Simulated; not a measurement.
**Molecular dynamics of TaH₂Cl₄OF (part 1 of 3)**

TaH₂Cl₄OF, computed with RKS PBE-D4/def2-SVP.

It belongs to a series of runs on one base structure; here: dynamics from the highest image of the converged band. Figures and captions count atoms from 1; the log counts them from 0 in places.

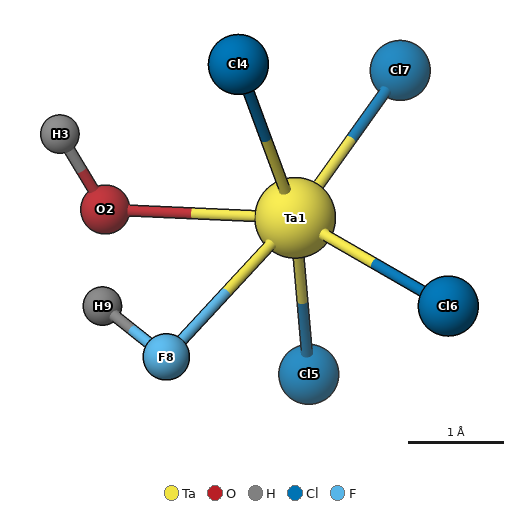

Figure 1. The structure as given in the input (ball-and-stick view, seen on its broad side; atoms are numbered from 1 in the order of the input). Sticks mark near contacts. Bond lengths as drawn: Cl–Ta 2.29 to 2.37 Å, F–H 1.07 Å, F–Ta 2.26 Å, H–O 0.98 Å and O–Ta 2.06 Å.

Results in brief:

```json
{"quantity": "outcome", "value": "finished"}
{"quantity": "mean temperature over the second half", "value": "509 K"}
{"quantity": "trajectory", "value": "200 steps, 100 fs"}
{"quantity": "ensemble", "value": "nve"}
{"quantity": "temperature in the input", "value": "100.0 K"}
{"quantity": "time step", "value": "0.5 fs"}
{"quantity": "potential energy (last step)", "value": "−56404.4612 eV"}
{"quantity": "mean-field energy (last step)", "value": "−56404.1354 eV"}
{"quantity": "largest force (length of the vector) (last step)", "value": "1.440 eV/Å"}
{"quantity": "hardware", "value": "4 threads of Arm Neoverse V1, 24 GiB of memory available, shared host"}
{"quantity": "wall time", "value": "8.3 min (CPU time 32 min)"}
{"quantity": "peak memory", "value": "0.23 GiB"}
```

Remarks:

So short a trajectory is not equilibrated.

The input:
```yaml
crystal:
  periodic: [false, false, false]
  atoms:
    - { symbol: Ta, position_ang: [-0.01151, 0.108686, 0.110857] }
    - { symbol: O, position_ang: [2.022049, -0.160641, 0.29579] }
    - { symbol: H, position_ang: [2.313695, -0.644762, 1.094481] }
    - { symbol: Cl, position_ang: [-0.016543, -0.360037, 2.429873] }
    - { symbol: Cl, position_ang: [0.440435, 0.608034, -2.122798] }
    - { symbol: Cl, position_ang: [-1.784334, 1.565747, 0.287929] }
    - { symbol: Cl, position_ang: [-0.949164, -1.920106, -0.396607] }
    - { symbol: F, position_ang: [1.207627, 1.958863, 0.562217] }
    - { symbol: H, position_ang: [1.947548, 1.188817, 0.508757] }
basis:
  gaussian: { orbitals: def2-SVP }
hamiltonian:
  xc: pbe
  dispersion: d4
md:
  timestep: 0.5
  n_steps: 200
  ensemble: nve
  temperature: 100.0
  initial_velocities: maxwell_boltzmann
  seed: 9370
```

Command:
```bash
dft run input.yaml --threads 4 --pin off --max-ram 5120MiB --backend cpu --events-out ev --progress --plain --runs-dir out
```

What the program printed:
```
Engine: dft, aarch64-unknown-linux-gnu
Functional definition: PBE
  parameter kappa = 0.804
  parameter beta = 0.06672455060314922
  exchange = pbe_x(kappa = kappa, mu = beta*pi^2/3)
  correlation = pbe_c(beta = beta)
1491 factors; their error is unknown
mean field evaluation 1: about -56397.0478 eV, gradient 6.1e1 eV
mean field evaluation 2: about -56204.7824 eV, gradient 2.5e2 eV
mean field evaluation 4: about -56402.9408 eV, gradient 2.0e1 eV
mean field evaluation 8: about -56403.7685 eV, gradient 2.5e-1 eV
mean field evaluation 16: about -56403.6842 eV, gradient 3.4e-3 eV
mean field -56403.68422844 eV, -2072.7971636050 hartree, gradient 3.4e-5 eV, S^2 0.000000; 0 other end points of the search recorded, 0 dependent functions left out
the calculation of the forces begins
reference -56403.68429585 eV, -2072.7971660822 hartree; 50, 50 occupied and 92, 92 virtual orbitals, 1491 factors
md step     0: t =     0.00 fs  T =   100.0 K  F+E_penalty+E_count = -56404.02747836 eV  E_kin = 0.090482 eV  conserved = -56403.93699636 eV  (32 SCF iters)
these checks for a lower state are left out or cut short: starts, cluster_reference, orbital_swaps, neighbouring_geometries, increment
1491 factors; their error is unknown
mean field -56403.68383670 eV, -2072.7971492086 hartree, gradient 2.4e-5 eV, S^2 0.000000; 0 other end points of the search recorded, 0 dependent functions left out
the calculation of the forces begins
reference -56403.68390410 eV, -2072.7971516854 hartree; 50, 50 occupied and 92, 92 virtual orbitals, 1491 factors
md step     1: t =     0.50 fs  T =    99.7 K  F+E_penalty+E_count = -56404.02717427 eV  E_kin = 0.090183 eV  conserved = -56403.93699144 eV  (31 SCF iters)
[... from here on the SCF iterations and repeated set-up lines of each step are left out, up to the last step ...]
md step     2: t =     1.00 fs  T =    98.7 K  F+E_penalty+E_count = -56404.02630428 eV  E_kin = 0.089321 eV  conserved = -56403.93698339 eV  (31 SCF iters)
md step     3: t =     1.50 fs  T =    97.3 K  F+E_penalty+E_count = -56404.02498813 eV  E_kin = 0.088014 eV  conserved = -56403.93697463 eV  (31 SCF iters)
md step     4: t =     2.00 fs  T =    95.5 K  F+E_penalty+E_count = -56404.02336002 eV  E_kin = 0.086393 eV  conserved = -56403.93696740 eV  (31 SCF iters)
md step     5: t =     2.50 fs  T =    93.5 K  F+E_penalty+E_count = -56404.02153461 eV  E_kin = 0.084572 eV  conserved = -56403.93696263 eV  (31 SCF iters)
md step     6: t =     3.00 fs  T =    91.3 K  F+E_penalty+E_count = -56404.01959221 eV  E_kin = 0.082632 eV  conserved = -56403.93695977 eV  (31 SCF iters)
md step     7: t =     3.50 fs  T =    89.1 K  F+E_penalty+E_count = -56404.01758521 eV  E_kin = 0.080628 eV  conserved = -56403.93695768 eV  (31 SCF iters)
md step     8: t =     4.00 fs  T =    86.9 K  F+E_penalty+E_count = -56404.01555598 eV  E_kin = 0.078601 eV  conserved = -56403.93695513 eV  (31 SCF iters)
md step     9: t =     4.50 fs  T =    84.7 K  F+E_penalty+E_count = -56404.01355383 eV  E_kin = 0.076602 eV  conserved = -56403.93695178 eV  (31 SCF iters)
md step    10: t =     5.00 fs  T =    82.5 K  F+E_penalty+E_count = -56404.01163853 eV  E_kin = 0.074691 eV  conserved = -56403.93694792 eV  (31 SCF iters)
md step    11: t =     5.50 fs  T =    80.6 K  F+E_penalty+E_count = -56404.00987014 eV  E_kin = 0.072924 eV  conserved = -56403.93694596 eV  (31 SCF iters)
md step    12: t =     6.00 fs  T =    78.8 K  F+E_penalty+E_count = -56404.00828383 eV  E_kin = 0.071337 eV  conserved = -56403.93694660 eV  (31 SCF iters)
md step    13: t =     6.50 fs  T =    77.3 K  F+E_penalty+E_count = -56404.00687075 eV  E_kin = 0.069920 eV  conserved = -56403.93695060 eV  (31 SCF iters)
md step    14: t =     7.00 fs  T =    75.8 K  F+E_penalty+E_count = -56404.00556743 eV  E_kin = 0.068610 eV  conserved = -56403.93695744 eV  (31 SCF iters)
md step    15: t =     7.50 fs  T =    74.4 K  F+E_penalty+E_count = -56404.00426449 eV  E_kin = 0.067299 eV  conserved = -56403.93696540 eV  (31 SCF iters)
md step    16: t =     8.00 fs  T =    72.8 K  F+E_penalty+E_count = -56404.00283336 eV  E_kin = 0.065861 eV  conserved = -56403.93697227 eV  (31 SCF iters)
md step    17: t =     8.50 fs  T =    70.9 K  F+E_penalty+E_count = -56404.00116304 eV  E_kin = 0.064187 eV  conserved = -56403.93697578 eV  (31 SCF iters)
md step    18: t =     9.00 fs  T =    68.8 K  F+E_penalty+E_count = -56403.99919547 eV  E_kin = 0.062221 eV  conserved = -56403.93697466 eV  (32 SCF iters)
md step    19: t =     9.50 fs  T =    66.3 K  F+E_penalty+E_count = -56403.99694578 eV  E_kin = 0.059977 eV  conserved = -56403.93696912 eV  (32 SCF iters)
md step    20: t =    10.00 fs  T =    63.6 K  F+E_penalty+E_count = -56403.99449949 eV  E_kin = 0.057539 eV  conserved = -56403.93696067 eV  (33 SCF iters)
md step    21: t =    10.50 fs  T =    60.8 K  F+E_penalty+E_count = -56403.99198768 eV  E_kin = 0.055036 eV  conserved = -56403.93695175 eV  (32 SCF iters)
md step    22: t =    11.00 fs  T =    58.1 K  F+E_penalty+E_count = -56403.98954967 eV  E_kin = 0.052605 eV  conserved = -56403.93694456 eV  (32 SCF iters)
md step    23: t =    11.50 fs  T =    55.7 K  F+E_penalty+E_count = -56403.98729891 eV  E_kin = 0.050359 eV  conserved = -56403.93694020 eV  (32 SCF iters)
md step    24: t =    12.00 fs  T =    53.5 K  F+E_penalty+E_count = -56403.98530524 eV  E_kin = 0.048367 eV  conserved = -56403.93693842 eV  (32 SCF iters)
md step    25: t =    12.50 fs  T =    51.6 K  F+E_penalty+E_count = -56403.98359769 eV  E_kin = 0.046659 eV  conserved = -56403.93693819 eV  (32 SCF iters)
md step    26: t =    13.00 fs  T =    50.0 K  F+E_penalty+E_count = -56403.98218129 eV  E_kin = 0.045243 eV  conserved = -56403.93693822 eV  (32 SCF iters)
md step    27: t =    13.50 fs  T =    48.8 K  F+E_penalty+E_count = -56403.98105629 eV  E_kin = 0.044118 eV  conserved = -56403.93693789 eV  (32 SCF iters)
md step    28: t =    14.00 fs  T =    47.8 K  F+E_penalty+E_count = -56403.98022771 eV  E_kin = 0.043290 eV  conserved = -56403.93693751 eV  (33 SCF iters)
md step    29: t =    14.50 fs  T =    47.3 K  F+E_penalty+E_count = -56403.97970093 eV  E_kin = 0.042763 eV  conserved = -56403.93693803 eV  (32 SCF iters)
md step    30: t =    15.00 fs  T =    47.0 K  F+E_penalty+E_count = -56403.97946681 eV  E_kin = 0.042526 eV  conserved = -56403.93694050 eV  (32 SCF iters)
md step    31: t =    15.50 fs  T =    47.0 K  F+E_penalty+E_count = -56403.97948540 eV  E_kin = 0.042540 eV  conserved = -56403.93694545 eV  (32 SCF iters)
md step    32: t =    16.00 fs  T =    47.2 K  F+E_penalty+E_count = -56403.97967815 eV  E_kin = 0.042726 eV  conserved = -56403.93695239 eV  (32 SCF iters)
md step    33: t =    16.50 fs  T =    47.5 K  F+E_penalty+E_count = -56403.97993530 eV  E_kin = 0.042975 eV  conserved = -56403.93695989 eV  (32 SCF iters)
md step    34: t =    17.00 fs  T =    47.7 K  F+E_penalty+E_count = -56403.98013917 eV  E_kin = 0.043173 eV  conserved = -56403.93696636 eV  (33 SCF iters)
md step    35: t =    17.50 fs  T =    47.8 K  F+E_penalty+E_count = -56403.98019404 eV  E_kin = 0.043225 eV  conserved = -56403.93696880 eV  (33 SCF iters)
md step    36: t =    18.00 fs  T =    47.6 K  F+E_penalty+E_count = -56403.98005981 eV  E_kin = 0.043093 eV  conserved = -56403.93696693 eV  (32 SCF iters)
md step    37: t =    18.50 fs  T =    47.3 K  F+E_penalty+E_count = -56403.97976552 eV  E_kin = 0.042805 eV  conserved = -56403.93696089 eV  (32 SCF iters)
md step    38: t =    19.00 fs  T =    46.9 K  F+E_penalty+E_count = -56403.97940531 eV  E_kin = 0.042453 eV  conserved = -56403.93695247 eV  (32 SCF iters)
md step    39: t =    19.50 fs  T =    46.6 K  F+E_penalty+E_count = -56403.97911121 eV  E_kin = 0.042167 eV  conserved = -56403.93694408 eV  (32 SCF iters)
md step    40: t =    20.00 fs  T =    46.5 K  F+E_penalty+E_count = -56403.97901456 eV  E_kin = 0.042077 eV  conserved = -56403.93693798 eV  (32 SCF iters)
md step    41: t =    20.50 fs  T =    46.7 K  F+E_penalty+E_count = -56403.97921053 eV  E_kin = 0.042275 eV  conserved = -56403.93693550 eV  (32 SCF iters)
md step    42: t =    21.00 fs  T =    47.3 K  F+E_penalty+E_count = -56403.97973936 eV  E_kin = 0.042803 eV  conserved = -56403.93693628 eV  (32 SCF iters)
md step    43: t =    21.50 fs  T =    48.2 K  F+E_penalty+E_count = -56403.98059068 eV  E_kin = 0.043652 eV  conserved = -56403.93693889 eV  (32 SCF iters)
md step    44: t =    22.00 fs  T =    49.5 K  F+E_penalty+E_count = -56403.98172475 eV  E_kin = 0.044783 eV  conserved = -56403.93694182 eV  (32 SCF iters)
md step    45: t =    22.50 fs  T =    51.0 K  F+E_penalty+E_count = -56403.98309705 eV  E_kin = 0.046153 eV  conserved = -56403.93694399 eV  (32 SCF iters)
md step    46: t =    23.00 fs  T =    52.7 K  F+E_penalty+E_count = -56403.98467415 eV  E_kin = 0.047729 eV  conserved = -56403.93694548 eV  (31 SCF iters)
md step    47: t =    23.50 fs  T =    54.7 K  F+E_penalty+E_count = -56403.98643282 eV  E_kin = 0.049486 eV  conserved = -56403.93694723 eV  (31 SCF iters)
md step    48: t =    24.00 fs  T =    56.8 K  F+E_penalty+E_count = -56403.98834528 eV  E_kin = 0.051395 eV  conserved = -56403.93695038 eV  (31 SCF iters)
md step    49: t =    24.50 fs  T =    59.0 K  F+E_penalty+E_count = -56403.99035985 eV  E_kin = 0.053404 eV  conserved = -56403.93695597 eV  (31 SCF iters)
md step    50: t =    25.00 fs  T =    61.3 K  F+E_penalty+E_count = -56403.99238728 eV  E_kin = 0.055424 eV  conserved = -56403.93696374 eV  (31 SCF iters)
md step    51: t =    25.50 fs  T =    63.4 K  F+E_penalty+E_count = -56403.99430346 eV  E_kin = 0.057331 eV  conserved = -56403.93697242 eV  (32 SCF iters)
md step    52: t =    26.00 fs  T =    65.2 K  F+E_penalty+E_count = -56403.99596940 eV  E_kin = 0.058989 eV  conserved = -56403.93697993 eV  (31 SCF iters)
md step    53: t =    26.50 fs  T =    66.6 K  F+E_penalty+E_count = -56403.99726396 eV  E_kin = 0.060280 eV  conserved = -56403.93698402 eV  (31 SCF iters)
md step    54: t =    27.00 fs  T =    67.6 K  F+E_penalty+E_count = -56403.99811831 eV  E_kin = 0.061135 eV  conserved = -56403.93698331 eV  (31 SCF iters)
md step    55: t =    27.50 fs  T =    68.0 K  F+E_penalty+E_count = -56403.99853809 eV  E_kin = 0.061560 eV  conserved = -56403.93697784 eV  (31 SCF iters)
md step    56: t =    28.00 fs  T =    68.1 K  F+E_penalty+E_count = -56403.99860304 eV  E_kin = 0.061634 eV  conserved = -56403.93696926 eV  (31 SCF iters)
md step    57: t =    28.50 fs  T =    67.9 K  F+E_penalty+E_count = -56403.99844181 eV  E_kin = 0.061482 eV  conserved = -56403.93696030 eV  (31 SCF iters)
md step    58: t =    29.00 fs  T =    67.7 K  F+E_penalty+E_count = -56403.99819052 eV  E_kin = 0.061237 eV  conserved = -56403.93695366 eV  (31 SCF iters)
md step    59: t =    29.50 fs  T =    67.4 K  F+E_penalty+E_count = -56403.99795161 eV  E_kin = 0.061001 eV  conserved = -56403.93695107 eV  (31 SCF iters)
md step    60: t =    30.00 fs  T =    67.2 K  F+E_penalty+E_count = -56403.99776871 eV  E_kin = 0.060816 eV  conserved = -56403.93695224 eV  (31 SCF iters)
md step    61: t =    30.50 fs  T =    67.1 K  F+E_penalty+E_count = -56403.99762820 eV  E_kin = 0.060673 eV  conserved = -56403.93695569 eV  (31 SCF iters)
md step    62: t =    31.00 fs  T =    66.9 K  F+E_penalty+E_count = -56403.99748185 eV  E_kin = 0.060522 eV  conserved = -56403.93695941 eV  (34 SCF iters)
md step    63: t =    31.50 fs  T =    66.7 K  F+E_penalty+E_count = -56403.99727820 eV  E_kin = 0.060316 eV  conserved = -56403.93696172 eV  (32 SCF iters)
md step    64: t =    32.00 fs  T =    66.3 K  F+E_penalty+E_count = -56403.99698744 eV  E_kin = 0.060025 eV  conserved = -56403.93696206 eV  (31 SCF iters)
md step    65: t =    32.50 fs  T =    65.9 K  F+E_penalty+E_count = -56403.99660924 eV  E_kin = 0.059648 eV  conserved = -56403.93696100 eV  (31 SCF iters)
md step    66: t =    33.00 fs  T =    65.4 K  F+E_penalty+E_count = -56403.99616296 eV  E_kin = 0.059203 eV  conserved = -56403.93695977 eV  (31 SCF iters)
md step    67: t =    33.50 fs  T =    64.9 K  F+E_penalty+E_count = -56403.99566794 eV  E_kin = 0.058708 eV  conserved = -56403.93695951 eV  (31 SCF iters)
md step    68: t =    34.00 fs  T =    64.3 K  F+E_penalty+E_count = -56403.99512514 eV  E_kin = 0.058164 eV  conserved = -56403.93696072 eV  (32 SCF iters)
md step    69: t =    34.50 fs  T =    63.6 K  F+E_penalty+E_count = -56403.99451001 eV  E_kin = 0.057547 eV  conserved = -56403.93696293 eV  (33 SCF iters)
md step    70: t =    35.00 fs  T =    62.8 K  F+E_penalty+E_count = -56403.99378082 eV  E_kin = 0.056816 eV  conserved = -56403.93696467 eV  (33 SCF iters)
md step    71: t =    35.50 fs  T =    61.8 K  F+E_penalty+E_count = -56403.99290049 eV  E_kin = 0.055936 eV  conserved = -56403.93696446 eV  (33 SCF iters)
md step    72: t =    36.00 fs  T =    60.7 K  F+E_penalty+E_count = -56403.99186146 eV  E_kin = 0.054900 eV  conserved = -56403.93696125 eV  (33 SCF iters)
md step    73: t =    36.50 fs  T =    59.4 K  F+E_penalty+E_count = -56403.99070259 eV  E_kin = 0.053747 eV  conserved = -56403.93695517 eV  (33 SCF iters)
md step    74: t =    37.00 fs  T =    58.1 K  F+E_penalty+E_count = -56403.98950824 eV  E_kin = 0.052561 eV  conserved = -56403.93694769 eV  (33 SCF iters)
md step    75: t =    37.50 fs  T =    56.9 K  F+E_penalty+E_count = -56403.98838683 eV  E_kin = 0.051446 eV  conserved = -56403.93694088 eV  (33 SCF iters)
md step    76: t =    38.00 fs  T =    55.8 K  F+E_penalty+E_count = -56403.98743788 eV  E_kin = 0.050501 eV  conserved = -56403.93693684 eV  (33 SCF iters)
md step    77: t =    38.50 fs  T =    55.0 K  F+E_penalty+E_count = -56403.98672056 eV  E_kin = 0.049784 eV  conserved = -56403.93693649 eV  (33 SCF iters)
md step    78: t =    39.00 fs  T =    54.5 K  F+E_penalty+E_count = -56403.98623984 eV  E_kin = 0.049301 eV  conserved = -56403.93693916 eV  (33 SCF iters)
md step    79: t =    39.50 fs  T =    54.2 K  F+E_penalty+E_count = -56403.98595555 eV  E_kin = 0.049013 eV  conserved = -56403.93694249 eV  (33 SCF iters)
md step    80: t =    40.00 fs  T =    54.0 K  F+E_penalty+E_count = -56403.98581337 eV  E_kin = 0.048867 eV  conserved = -56403.93694607 eV  (33 SCF iters)
md step    81: t =    40.50 fs  T =    54.0 K  F+E_penalty+E_count = -56403.98577149 eV  E_kin = 0.048825 eV  conserved = -56403.93694657 eV  (33 SCF iters)
md step    82: t =    41.00 fs  T =    54.0 K  F+E_penalty+E_count = -56403.98582829 eV  E_kin = 0.048884 eV  conserved = -56403.93694456 eV  (33 SCF iters)
md step    83: t =    41.50 fs  T =    54.2 K  F+E_penalty+E_count = -56403.98602066 eV  E_kin = 0.049080 eV  conserved = -56403.93694111 eV  (33 SCF iters)
md step    84: t =    42.00 fs  T =    54.7 K  F+E_penalty+E_count = -56403.98640791 eV  E_kin = 0.049470 eV  conserved = -56403.93693789 eV  (33 SCF iters)
md step    85: t =    42.50 fs  T =    55.4 K  F+E_penalty+E_count = -56403.98704589 eV  E_kin = 0.050110 eV  conserved = -56403.93693631 eV  (33 SCF iters)
md step    86: t =    43.00 fs  T =    56.4 K  F+E_penalty+E_count = -56403.98796497 eV  E_kin = 0.051028 eV  conserved = -56403.93693689 eV  (33 SCF iters)
md step    87: t =    43.50 fs  T =    57.7 K  F+E_penalty+E_count = -56403.98916240 eV  E_kin = 0.052223 eV  conserved = -56403.93693896 eV  (33 SCF iters)
md step    88: t =    44.00 fs  T =    59.3 K  F+E_penalty+E_count = -56403.99061317 eV  E_kin = 0.053672 eV  conserved = -56403.93694094 eV  (32 SCF iters)
md step    89: t =    44.50 fs  T =    61.2 K  F+E_penalty+E_count = -56403.99229519 eV  E_kin = 0.055354 eV  conserved = -56403.93694095 eV  (32 SCF iters)
md step    90: t =    45.00 fs  T =    63.3 K  F+E_penalty+E_count = -56403.99421836 eV  E_kin = 0.057281 eV  conserved = -56403.93693779 eV  (32 SCF iters)
md step    91: t =    45.50 fs  T =    65.8 K  F+E_penalty+E_count = -56403.99644326 eV  E_kin = 0.059512 eV  conserved = -56403.93693159 eV  (32 SCF iters)
md step    92: t =    46.00 fs  T =    68.7 K  F+E_penalty+E_count = -56403.99907912 eV  E_kin = 0.062155 eV  conserved = -56403.93692396 eV  (32 SCF iters)
md step    93: t =    46.50 fs  T =    72.2 K  F+E_penalty+E_count = -56404.00225864 eV  E_kin = 0.065341 eV  conserved = -56403.93691742 eV  (32 SCF iters)
md step    94: t =    47.00 fs  T =    76.5 K  F+E_penalty+E_count = -56404.00609890 eV  E_kin = 0.069185 eV  conserved = -56403.93691434 eV  (31 SCF iters)
md step    95: t =    47.50 fs  T =    81.5 K  F+E_penalty+E_count = -56404.01066479 eV  E_kin = 0.073749 eV  conserved = -56403.93691580 eV  (31 SCF iters)
md step    96: t =    48.00 fs  T =    87.3 K  F+E_penalty+E_count = -56404.01595174 eV  E_kin = 0.079030 eV  conserved = -56403.93692136 eV  (31 SCF iters)
md step    97: t =    48.50 fs  T =    93.9 K  F+E_penalty+E_count = -56404.02189409 eV  E_kin = 0.084965 eV  conserved = -56403.93692893 eV  (31 SCF iters)
md step    98: t =    49.00 fs  T =   101.1 K  F+E_penalty+E_count = -56404.02839440 eV  E_kin = 0.091458 eV  conserved = -56403.93693628 eV  (31 SCF iters)
md step    99: t =    49.50 fs  T =   108.8 K  F+E_penalty+E_count = -56404.03535740 eV  E_kin = 0.098415 eV  conserved = -56403.93694230 eV  (31 SCF iters)
md step   100: t =    50.00 fs  T =   116.9 K  F+E_penalty+E_count = -56404.04271091 eV  E_kin = 0.105764 eV  conserved = -56403.93694673 eV  (32 SCF iters)
md step   101: t =    50.50 fs  T =   125.4 K  F+E_penalty+E_count = -56404.05040778 eV  E_kin = 0.113457 eV  conserved = -56403.93695066 eV  (32 SCF iters)
md step   102: t =    51.00 fs  T =   134.2 K  F+E_penalty+E_count = -56404.05840833 eV  E_kin = 0.121453 eV  conserved = -56403.93695565 eV  (32 SCF iters)
md step   103: t =    51.50 fs  T =   143.3 K  F+E_penalty+E_count = -56404.06665508 eV  E_kin = 0.129692 eV  conserved = -56403.93696288 eV  (32 SCF iters)
md step   104: t =    52.00 fs  T =   152.6 K  F+E_penalty+E_count = -56404.07505356 eV  E_kin = 0.138081 eV  conserved = -56403.93697259 eV  (33 SCF iters, 3 dispersion substeps)
md step   105: t =    52.50 fs  T =   161.9 K  F+E_penalty+E_count = -56404.08346922 eV  E_kin = 0.146486 eV  conserved = -56403.93698343 eV  (33 SCF iters, 3 dispersion substeps)
```
